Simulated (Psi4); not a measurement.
## Run report: SiO, property calculation

System: SiO.
Method: MN15/cc-pVDZ, RKS (Psi4 1.11).

The geometry comes from this level: PBE0-D4/def2-TZVP.

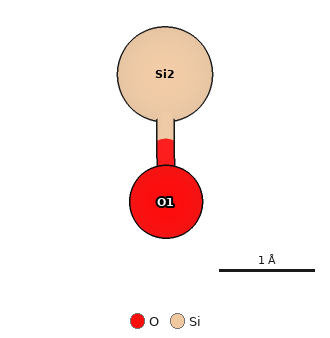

Figure 1. The structure (ball-and-stick view, seen at an oblique angle; atoms are numbered from 1 in the order of the input). Bond lengths as drawn: O–Si 1.51 Å.

The input (job.py):
```python
import psi4

psi4.set_memory(1600000000)
psi4.set_num_threads(1)
psi4.set_output_file('psi4.out', False)

m = psi4.geometry("""
0 1
O     -0.640700     0.231500    -0.324000
Si     0.640700    -0.231500     0.324000
units angstrom
symmetry c1
""")

options = {'puream': True, 'scf_type': 'pk', 'dft_radial_points': 99, 'dft_spherical_points': 590, 'd_convergence': 1e-05, 'e_convergence': 1e-05}
psi4.set_options(options)

energy_value, wavefunction = psi4.energy("mn15/cc-pVDZ", molecule=m, return_wfn=True)
psi4.oeprop(wavefunction, "DIPOLE", "QUADRUPOLE", "MULLIKEN_CHARGES", "LOWDIN_CHARGES")
print(f'total energy {energy_value:.8f} hartree = {energy_value * 27.211386:.5f} eV')
```

Machine: 1 thread of Intel Xeon (Granite Rapids), 16 GiB of memory available, shared host.

Launch command:
```bash
python job.py
```

Log:
```
Psi4 1.11 release

   => Loading Basis Set <=

    Name: CC-PVDZ
    Role: ORBITAL
    Keyword: BASIS

         ---------------------------------------------------------
                                   SCF
                              RKS Reference
                        1 Threads,   1525 MiB Core
         ---------------------------------------------------------

  ==> Geometry <==

    Molecular point group: c1
    Full point group: C_inf_v

    Geometry (in Angstrom), charge = 0, multiplicity = 1:

       Center              X                  Y                   Z               Mass
    ------------   -----------------  -----------------  -----------------  -----------------
         O           -0.000000000000    -0.000000000000    -0.959922532603    15.994914619570
         SI           0.000000000000     0.000000000000     0.548805063751    27.976926534650

  Running in c1 symmetry.

  Rotational constants: A = ************  B =      0.72773  C =      0.72773 [cm^-1]
  Rotational constants: A = ************  B =  21816.65947  C =  21816.65947 [MHz]
  Nuclear repulsion =   39.283332351226669

  Charge       = 0
  Multiplicity = 1
  Electrons    = 22
  Nalpha       = 11
  Nbeta        = 11

  ==> Algorithm <==

  SCF Algorithm Type is PK.
  DIIS enabled.
  MOM disabled.
  Fractional occupation disabled.
  Guess Type is SAD.
  Energy threshold   = 1.00e-05
  Density threshold  = 1.00e-05
  Integral threshold = 1.00e-12

  ==> Primary Basis <==

  Basis Set: CC-PVDZ
    Blend: CC-PVDZ
    Number of shells: 14
    Number of basis functions: 32
    Number of Cartesian functions: 34
    Spherical Harmonics?: true
    Max angular momentum: 2

  ==> DFT Potential <==

   => LibXC <=

    Version 7.1.2

   => Composite Functional: MN15 <=

   MN15 Hybrid Meta-GGA Exchange-Correlation Functional

    Deriv               =              1
    GGA                 =           TRUE
    Meta                =           TRUE

    Exchange Hybrid     =           TRUE
    MP2 Hybrid          =          FALSE

   => Exchange Functionals <=

    1.0000   XC_HYB_MGGA_X_MN15

   => Exact (HF) Exchange <=

    0.4400               HF

   => Correlation Functionals <=

    1.0000   XC_MGGA_C_MN15

   => LibXC Density Thresholds  <==

    XC_MGGA_C_MN15:  1.00E-15
    XC_HYB_MGGA_X_MN15:  1.00E-15

   => Molecular Quadrature <=

    Radial Scheme          =       TREUTLER
    Pruning Scheme         =           NONE
    Nuclear Scheme         =       TREUTLER

    Blocking Scheme        =         OCTREE
    BS radius alpha        =              1
    Pruning alpha          =              1
    Radial Points          =             99
    Spherical Points       =            590
    Total Points           =         110264
    Total Blocks           =            909
    Max Points             =            256
    Max Functions          =             32
    Weights Tolerance      =       1.00E-15

  ==> Integral Setup <==

  Using in-core PK algorithm.
   Calculation information:
      Number of atoms:                   2
      Number of AO shells:              14
      Number of primitives:             72
      Number of atomic orbitals:        34
      Number of basis functions:        32

      Integral cutoff                 1.00e-12
      Number of threads:                 1

  Performing in-core PK
  Using 279312 doubles for integral storage.
  We computed 5565 shell quartets total.
  Whereas there are 5565 unique shell quartets.

  ==> DiskJK: Disk-Based J/K Matrices <==

    J tasked:                  Yes
    K tasked:                  Yes
    wK tasked:                  No
    Memory [MiB]:              894
    Schwarz Cutoff:          1E-12

  Cached 100.0% of DFT collocation blocks in 0.244 [GiB].

  Minimum eigenvalue in the overlap matrix is 2.7109173175E-02.
  Reciprocal condition number of the overlap matrix is 9.3013677620E-03.
    Using symmetric orthogonalization.

  ==> Pre-Iterations <==

  SCF Guess: Superposition of Atomic Densities via on-the-fly atomic UHF (no occupation information).

   -------------------------
    Irrep   Nso     Nmo
   -------------------------
     A         32      32
   -------------------------
    Total      32      32
   -------------------------

  ==> Iterations <==

                        Total Energy        Delta E     RMS |[F,P]|

   @RKS iter SAD:  -363.89608072623008   -3.63896e+02   0.00000e+00
   @RKS iter   1:  -364.24737817137100   -3.51297e-01   2.47273e-02 DIIS/ADIIS
   @RKS iter   2:  -362.13746636404773    2.10991e+00   6.41671e-02 DIIS/ADIIS
   @RKS iter   3:  -364.45601743152412   -2.31855e+00   1.27021e-02 DIIS/ADIIS
   @RKS iter   4:  -364.51520666547651   -5.91892e-02   1.82982e-03 DIIS/ADIIS
   @RKS iter   5:  -364.51667772008238   -1.47105e-03   3.36544e-04 DIIS/ADIIS
   @RKS iter   6:  -364.51672371359371   -4.59935e-05   5.71210e-06 DIIS
   @RKS iter   7:  -364.51672373115576   -1.75621e-08   2.09174e-06 DIIS
  Energy and wave function converged.

  ==> Post-Iterations <==

   Electrons on quadrature grid:
      Ntotal   =   21.9999999149 ; deviation = -8.511e-08

    Orbital Energies [Eh]
    ---------------------

    Doubly Occupied:

       1A    -65.312477     2A    -18.812721     3A     -5.187265
       4A     -3.715602     5A     -3.715602     6A     -3.707818
       7A     -0.982667     8A     -0.469461     9A     -0.370781
      10A     -0.370781    11A     -0.340775

    Virtual:

      12A     -0.036794    13A     -0.036794    14A      0.089592
      15A      0.269531    16A      0.339490    17A      0.339490
      18A      0.378227    19A      0.378227    20A      0.418552
      21A      0.489048    22A      0.489048    23A      0.765836
      24A      1.070573    25A      1.070573    26A      1.098289
      27A      1.780293    28A      2.622444    29A      2.622448
      30A      2.744994    31A      2.744994    32A      3.104977

    Final Occupation by Irrep:
              A
    DOCC [    11 ]
    NA   [    11 ]
    NB   [    11 ]

  @RKS Final Energy:  -364.51672373115576

   => Energetics <=

    Nuclear Repulsion Energy =             39.2833323512266688
    One-Electron Energy =                -583.0077640733495628
    Two-Electron Energy =                 195.9211044049959867
    DFT Exchange-Correlation Energy =     -16.7133964140288747
    Empirical Dispersion Energy =           0.0000000000000000
    VV10 Nonlocal Energy =                  0.0000000000000000
    Total Energy =                       -364.5167237311557642

Computation Completed

Properties will be evaluated at   0.000000,   0.000000,   0.000000 [a0]

Properties computed using the SCF density matrix

 Multipole Moments:

 ------------------------------------------------------------------------------------
     Multipole            Electronic (a.u.)      Nuclear  (a.u.)        Total (a.u.)
 ------------------------------------------------------------------------------------

 L = 1.  Multiply by 2.5417464519 to convert [e a0] to [Debye]
 Dipole X            :         -0.0000000            0.0000000           -0.0000000
 Dipole Y            :         -0.0000000            0.0000000           -0.0000000
 Dipole Z            :          1.0645736            0.0073522            1.0719259
 Magnitude           :                                                    1.0719259

 ------------------------------------------------------------------------------------

	total time  =          2 seconds =       0.03 minutes

Properties will be evaluated at   0.000000,   0.000000,   0.000000 [a0]
OEProp: No title given, name of density matrix used for the following properties is 'SCF density'

 Multipole Moments:

 ------------------------------------------------------------------------------------
     Multipole            Electronic (a.u.)      Nuclear  (a.u.)        Total (a.u.)
 ------------------------------------------------------------------------------------

 L = 1.  Multiply by 2.5417464519 to convert [e a0] to [Debye]
 Dipole X            :         -0.0000000            0.0000000           -0.0000000
 Dipole Y            :         -0.0000000            0.0000000           -0.0000000
 Dipole Z            :          1.0645736            0.0073522            1.0719259
 Magnitude           :                                                    1.0719259

 L = 2.  Multiply by 1.3450342976 to convert [e a0^2] to [Debye ang]
 Quadrupole XX       :        -12.0709718            0.0000000          -12.0709718
 Quadrupole XY       :          0.0000000            0.0000000            0.0000000
 Quadrupole XZ       :         -0.0000000            0.0000000           -0.0000000
 Quadrupole YY       :        -12.0709718            0.0000000          -12.0709718
 Quadrupole YZ       :         -0.0000000            0.0000000           -0.0000000
 Quadrupole ZZ       :        -56.1109210           41.3823139          -14.7286071
 Traceless XX        :         14.6799831          -13.7941046            0.8858784
 Traceless YY        :         14.6799831          -13.7941046            0.8858784
 Traceless ZZ        :        -29.3599661           27.5882093           -1.7717569

 ------------------------------------------------------------------------------------
  Mulliken Charges: (a.u.)
   Center  Symbol    Alpha    Beta     Spin     Total
       1     O     4.17477  4.17477  0.00000 -0.34954
       2    SI     6.82523  6.82523  0.00000  0.34954

   Total alpha = 11.00000, Total beta = 11.00000, Total charge =  0.00000

  Lowdin Charges: (a.u.)
   Center  Symbol    Alpha    Beta     Spin     Total
       1     O     4.10921  4.10921  0.00000 -0.21842
       2    SI     6.89079  6.89079  0.00000  0.21842

  Total alpha = 11.00000, Total beta = 11.00000, Total charge =  0.00000
```

Standard output:
```
total energy -364.51672373 hartree = -9919.00527 eV
```

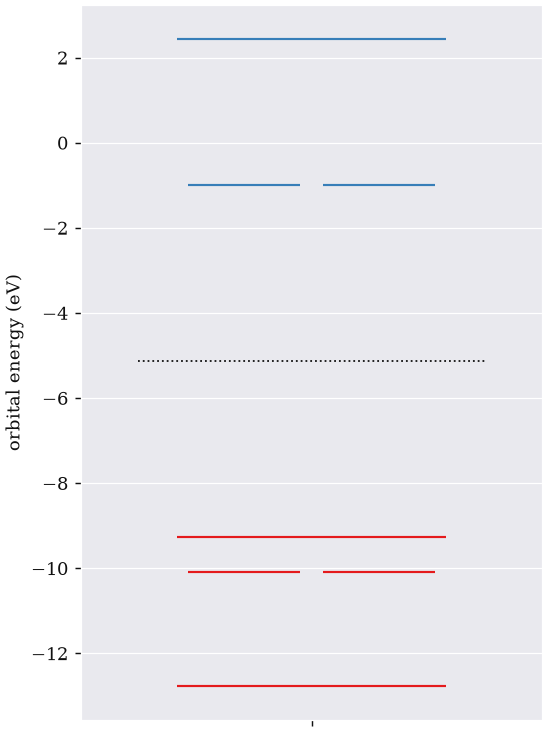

Figure 2. Orbital energies near the frontier; the dotted line parts filled from empty levels, and levels within 0.02 eV of each other stand side by side. Highest filled −9.27 eV, lowest empty −1.00 eV, 8.27 eV apart.

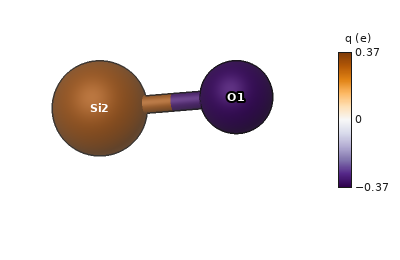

Figure 3. Mulliken charges, as the colour of each atom (ball-and-stick view, seen at a tilt; atoms are numbered from 1 in the order of the input). By element: O −0.35 and Si +0.35 e.

Results in brief:

| quantity | value |
| --- | --- |
| outcome | converged |
| total energy | −364.516724 hartree |
| basis functions | 32 |
| HOMO | −9.27 eV |
| LUMO | −1.00 eV |
| dipole moment | 2.72 D |
| wall time | 3.3 s |
| peak memory | 0.55 GiB |
